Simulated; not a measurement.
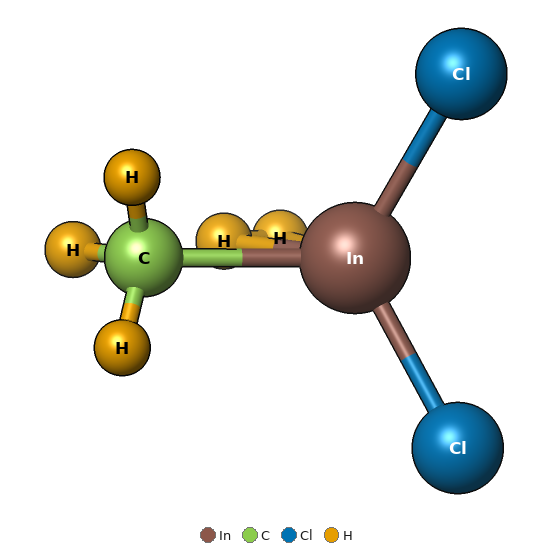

The picture shows the input geometry.

Input file:

```yaml
crystal:
  periodic: [false, false, false]
  atoms:
    - {symbol: In, position_ang: [-0.921041, 0.587972, -0.175616]}
    - {symbol: C, position_ang: [1.169326, -0.181954, -0.069735]}
    - {symbol: Cl, position_ang: [-1.917421, 0.602293, -2.223488]}
    - {symbol: Cl, position_ang: [-1.480977, 2.247085, 1.318693]}
    - {symbol: H, position_ang: [-0.323300, -1.106599, 0.592558]}
    - {symbol: H, position_ang: [-1.126068, -1.337692, 0.782760]}
    - {symbol: H, position_ang: [1.507995, -0.220746, -1.094625]}
    - {symbol: H, position_ang: [1.632098, 0.567763, 0.509871]}
    - {symbol: H, position_ang: [1.459289, -1.158022, 0.359681]}
basis:
  gaussian: {orbitals: def2-TZVP}
hamiltonian: {xc: pbe0, dispersion: d4}
relax: {f_tol: 0.005, max_steps: 200}
```

It was started with:

```sh
dft run in.yaml --threads 8 --pin off --events-out ev --progress --plain --max-ram 19148MiB
```

Output (its end):

```
1417 factors; their error is unknown
mean field -31331.64156976 eV, -1151.4165903393 hartree, gradient 2.4e-5 eV, S^2 0.000000; 1 other end points of the search recorded, 0 dependent functions left out
the calculation of the forces begins
reference -31331.64161276 eV, -1151.4165919194 hartree; 33, 33 occupied and 152, 152 virtual orbitals, 1417 factors
Total energy: -31331.81189228 eV, -1151.4228495764 hartree
Atom 0 at    -0.514295     0.740112    -0.264229 Å, force    -0.000212    -0.000735    -0.000140 eV/Å
Atom 1 at     1.515131     0.107149    -0.257286 Å, force    -0.000134     0.000850    -0.000775 eV/Å
Atom 2 at    -2.006500     0.312383    -1.997884 Å, force     0.000556     0.000501     0.000785 eV/Å
Atom 3 at    -1.489274     2.031981     1.405411 Å, force    -0.000146    -0.000651    -0.000509 eV/Å
Atom 4 at    -1.403554    -1.487530     1.276788 Å, force    -0.000809     0.000524     0.000356 eV/Å
Atom 5 at    -1.660387    -1.684694     0.600285 Å, force     0.000551    -0.000413     0.000344 eV/Å
Atom 6 at     1.894800     0.105610    -1.277779 Å, force     0.000928     0.000403    -0.000485 eV/Å
Atom 7 at     2.101970     0.778831     0.366796 Å, force     0.000562     0.000177     0.000270 eV/Å
Atom 8 at     1.562008    -0.903740     0.147997 Å, force    -0.001297    -0.000657     0.000155 eV/Å
Dipole moment:     0.692872    -0.332074     0.058048 e Å
```

The PBE0-D4/def2-TZVP run behind this (9 atoms in its input) took 85 s (wall time) on 8 threads of Arm Neoverse V1. The host was shared, and the program was a development build.
